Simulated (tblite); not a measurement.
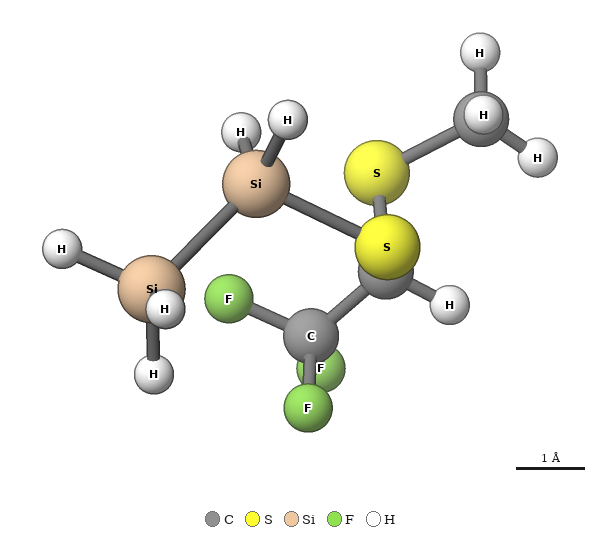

The input geometry (ball-and-stick view, seen at a tilt). Bond lengths as drawn: C–C 1.51 Å, C–F 1.34 Å, C–H 1.08 to 1.09 Å, C–S 1.81 to 1.83 Å, H–Si 1.46 to 1.47 Å, Si–Si 2.32 Å and S–Si 2.20 Å.

## Run report: C₃H₉F₃S₂Si₂, frequency calculation

The run: frequency calculation of C₃H₉F₃S₂Si₂. Method and program: GFN2-xTB harmonic vibrations, gas phase (tblite 0.8.0).

It belongs to a series of runs on one base structure; here: H on C replaced by SCH3.

Log
```
mode    cm-1     km/mol
  1     -28.3      0.09
  2      41.2      2.57
  3      49.3      0.31
  4      62.8      2.60
  5      76.5      0.68
  6     108.0      2.24
  7     121.9      4.41
  8     141.1      2.69
  9     145.6      5.79
 10     180.0      9.06
 11     225.0      2.19
 12     244.1      2.70
 13     321.8      3.80
 14     346.9     32.28
 15     367.8      5.01
 16     399.3     64.39
 17     467.7     19.49
 18     472.9      4.90
 19     479.7     10.09
 20     492.5      3.99
 21     497.1     16.74
 22     602.8     18.19
 23     623.9     26.25
 24     685.9    741.43
 25     701.1     21.65
 26     736.0     20.65
 27     751.0     32.23
 28     767.9    356.94
 29     782.5    125.87
 30     803.2    133.25
 31     817.1     59.65
 32     847.5     16.84
 33     950.6      4.27
 34     954.0      0.55
 35    1032.0    219.52
 36    1064.7    238.95
 37    1129.8     27.10
 38    1170.0    109.66
 39    1209.5     91.86
 40    1313.5      1.90
 41    1434.4      7.14
 42    1439.1      5.06
 43    2229.1    104.15
 44    2248.7    174.93
 45    2255.1    323.63
 46    2277.7    277.59
 47    2291.4    168.34
 48    2954.7      0.46
 49    3021.6      1.84
 50    3031.3      3.52
 51    3069.2      0.51
```

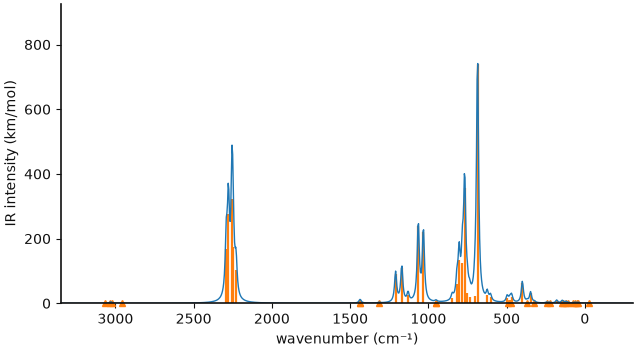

Harmonic infrared spectrum, unscaled: sticks (degenerate modes added up, dark ones marked on the axis) with a Lorentzian envelope of 16 cm⁻¹ full width, scaled to the tallest stick; imaginary modes are drawn at negative wavenumbers. 51 modes from 28i to 3069 cm⁻¹, 1 imaginary beyond 8i (28i cm⁻¹): not a clean minimum; so soft a mode can be a shallow saddle, an incomplete relaxation or noise of the force constants. The strongest line is at 686 cm⁻¹ (741 km/mol).

The run was set up as follows.

Input file
```
{"job": {"kind": "ir", "xc": "GFN2-xTB", "basis": "xTB"}, "charge": 0, "multiplicity": 1}
C     -2.913977    -1.423789    -0.732335
S     -1.709992    -0.417122    -1.635906
C     -1.190330     0.651976    -0.242806
S     -0.406510    -0.220118     1.142217
Si     1.411623    -1.104896     0.271940
Si     3.245777     0.279579     0.579075
C     -0.306430     1.747471    -0.797954
F      0.743588     1.281721    -1.493429
F      0.203329     2.530199     0.163618
F     -0.978854     2.560910    -1.622517
H     -2.440054    -1.809987     0.166167
H     -3.783819    -0.821763    -0.485774
H     -3.192637    -2.236935    -1.393334
H     -2.082717     1.125431     0.173879
H      0.967787    -1.462736    -1.071456
H      1.390824    -2.340354     1.056671
H      3.758774     0.130230     1.945201
H      2.980429     1.700325     0.359048
H      4.293385    -0.160891    -0.344277
```

The first line tells a small driver script what to run in tblite; the rest is the geometry in Å.

Launch command:
```bash
OMP_NUM_THREADS=1 python <driver script> task.json out
```

Key numbers

- outcome: converged
- total energy: −957.3211 eV
- zero-point energy: 69.2430 kcal/mol
- hardware: 1 CPU thread, shared host
- wall time: 2.8 s
- peak memory: 0.18 GiB

Hardware: one thread of Intel Xeon at 2.5 GHz. The machine was shared with other jobs.
